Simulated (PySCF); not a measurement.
```xyz
17
charge 0, multiplicity 1
C    -1.9843   -1.1914    0.8124
C    -1.0883   -0.4228   -0.1631
C    -1.1657    1.0871    0.0610
Al    0.7442   -1.1148   -0.0882
Cl    2.0926    0.2085   -1.4451
Al    3.0438    1.1876    0.4215
Cl    1.7599   -0.1617    1.7840
H    -1.6704   -1.0380    1.8594
H    -1.9815   -2.2775    0.6236
H    -3.0339   -0.8536    0.7466
H    -1.4381   -0.6371   -1.1925
H    -0.8068    1.3657    1.0658
H    -0.5608    1.6488   -0.6687
H    -2.2036    1.4545   -0.0232
H     1.2565   -2.6041   -0.2092
H     4.5427    0.7073    0.5169
H     2.4990    2.6635    0.5349
```

Work out the structure from the coordinates.

The molecule is C3H10Al2Cl2. SMILES: `C[CH](C)[AlH-]1[Cl+][AlH2-][Cl+]1`. This geometry has C1 symmetry. Coordination, clear cases only: 3 C tetrahedral; 2 Cl bent.

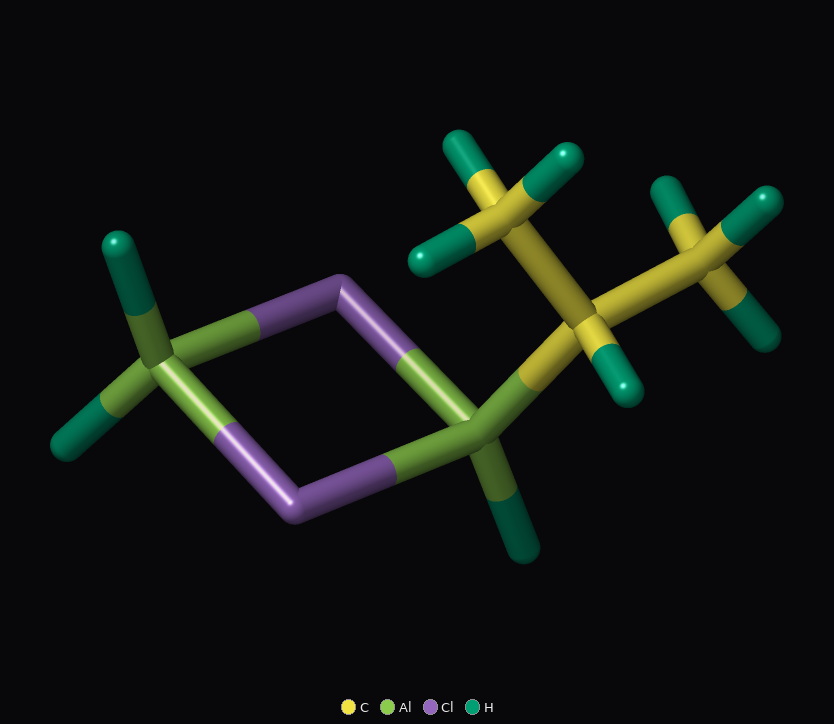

Figure drawn from computed geometries.

Timing: the TDDFT CAM-B3LYP/def2-SVPD run behind this (17 atoms in its input) needed 96 s of wall time on one thread (processor not recorded).
